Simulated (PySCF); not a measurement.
## Core-level calculation of C2H5NO2Si

The run: core-level calculation of C2H5NO2Si. Method and program: delta-SCF UKS HF, pcX-2 on the ionised atom, pcseg-1 elsewhere, spin-free X2C (PySCF 2.14.0).

The run did not end well.

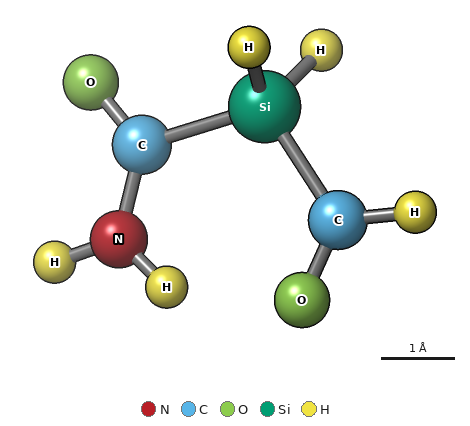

The input geometry (ball-and-stick view, seen at a tilt).

## The input
```
{"job": {"kind": "xps", "xc": "HF"}, "charge": 0, "multiplicity": 1}
N      1.554019     0.474149    -0.832622
C      1.253340    -0.097538     0.352304
O      2.064014    -0.423672     1.198868
Si    -0.615476    -0.384331     0.720303
C     -1.674285     0.016992    -0.854257
O     -1.182694     0.536036    -1.832912
H      2.527479     0.648646    -1.061050
H      0.814311     0.693997    -1.497413
H     -0.858125    -1.797637     1.124809
H     -1.067160     0.534235     1.806349
H     -2.771720    -0.227474    -0.867152
```

The first line tells a small driver script what to run in PySCF; the rest is the geometry in Å.

Run on 1 CPU thread, shared host.

Launched with:
```bash
OMP_NUM_THREADS=1 python <driver script> task.json out
```

## Log
```
ground state, core basis on atom 0 (N), 144 functions
  cycle   1  E = -572.15518983  |g| = 9.62e-01
  cycle   2  E = -572.25649953  |g| = 8.22e-01
  cycle   3  E = -572.38264574  |g| = 7.88e-02
  cycle   4  E = -572.38585837  |g| = 3.00e-02
  cycle   5  E = -572.38632769  |g| = 1.29e-02
  cycle   6  E = -572.38643700  |g| = 6.66e-03
  cycle   7  E = -572.38646469  |g| = 2.78e-03
  cycle   8  E = -572.38646878  |g| = 8.06e-04
  cycle   9  E = -572.38646913  |g| = 2.55e-04
  E(ground) = -572.38646913 Eh
hole in N 1s of atom 0
  cycle   1  E = -556.79157770  |g| = 1.85e+00
[... 495 cycles left out ...]
  cycle   1  E = -551.79205088  |g| = 2.20e+00
  cycle   2  E = -552.29739984  |g| = 1.22e+00
  cycle   3  E = -552.61906811  |g| = 1.17e-01
  cycle   4  E = -552.62435591  |g| = 3.14e-02
  cycle   5  E = -552.62508619  |g| = 1.58e-02
  cycle   6  E = -552.62540480  |g| = 7.66e-03
  cycle   7  E = -552.62545567  |g| = 3.59e-03
  cycle   8  E = -552.62547519  |g| = 1.65e-03
  cycle   9  E = -552.62548104  |g| = 5.14e-04
  cycle  10  E = -552.62548155  |g| = 1.76e-04
  E(ion) = -552.62548155 Eh   <S^2> = 0.7748   hole on atom = 1.000   binding energy = 538.178 eV
```

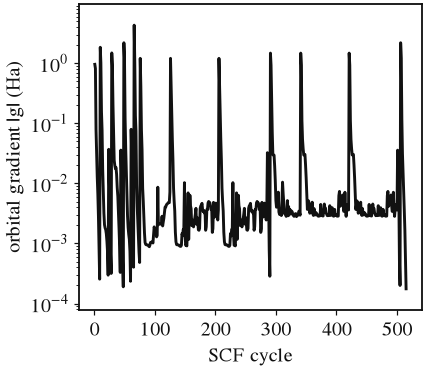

Convergence of the self-consistent field: orbital gradient |g| against the SCF cycle. All cycles printed in the log are drawn one after another.

## Outcome

```csv
quantity,value
outcome,not converged
wall time,2.3 min
peak memory,0.57 GiB
```

## Diagnosis

The run did not converge. At least one of its steps failed, so the values that rest on that step are not results. The core-hole state is spin-contaminated. Checks after the run noted: Si2p on atom 3: valence filled by overlap, may be an excited ion; Si2p on atom 3: not converged or hole moved; C1s on atom 4: valence filled by overlap, may be an excited ion; C1s on atom 4: not converged or hole moved.

Hardware: one thread of Arm Neoverse V2. The machine was shared with other jobs.
